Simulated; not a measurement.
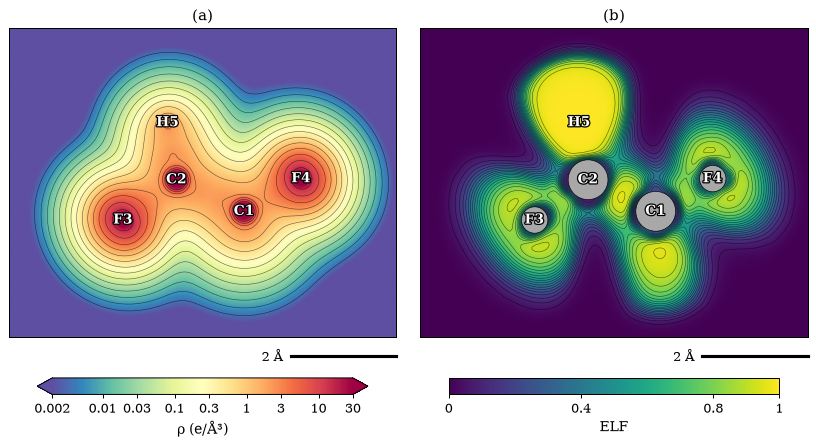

Figure 1: C2HF2 (charge +1, triplet). (a) electron density; (b) electron localisation function on the molecular plane. Grey discs cover the atomic cores in the ELF map.

Geometry: r2SCAN-D4/def2-TZVP.

Method: isolated molecule in a Gaussian basis; Kohn-Sham density functional theory, functional PBE0.

The calculation's input:

```
crystal:
  periodic: [false, false, false]
  atoms:
    - symbol: C
      position_ang: [-0.422776, -0.369476, 0.022096]
    - symbol: C
      position_ang: [-0.234775, 0.328988, -1.192275]
    - symbol: F
      position_ang: [0.335993, -0.279645, -2.145187]
    - symbol: F
      position_ang: [-0.965651, 0.097091, 1.040891]
    - symbol: H
      position_ang: [-0.553250, 1.363502, -1.356745]
basis:
  gaussian:
    orbitals: def2-TZVPD
output:
  forces: true
  orbitals: {seedname: orbitals}
magnetization:
  spin_polarized: true
  initial_magnetization: 2
hamiltonian:
  xc: {name: PBE0}
total_charge: 1
```

Launched as:

```sh
dft run input.yaml --threads 2 --pin off --max-ram 4350MiB --events-out events.jsonl --progress --plain --runs-dir runs
```

**What does the map show?**

- The plane passes through C, F and H nuclei.
- C–F (1.25 Å): ρ is about 3 e/Å³ halfway; the ELF peaks at about 0.85 between the atoms, as expected for a shared but strongly polarised pair.
- C–C (1.41 Å): the density is about 2.1 e/Å³ at the midpoint; the ELF peaks at about 0.95 between the atoms (a covalent bond).
- C–H (1.09 Å): the density is about 2.2 e/Å³ at the midpoint; the ELF climbs to about 1 towards the hydrogen, as it does in any bond to H; an ordinary covalent bond to hydrogen.
- The ELF also peaks beside C1, F3 and F4, away from the bonds: non-bonding electrons, paired or unpaired.

The run behind this (5 atoms in its input) took 6 s of wall time on 2 threads of Arm Neoverse N1. The host was shared with other jobs. The program was a development build.
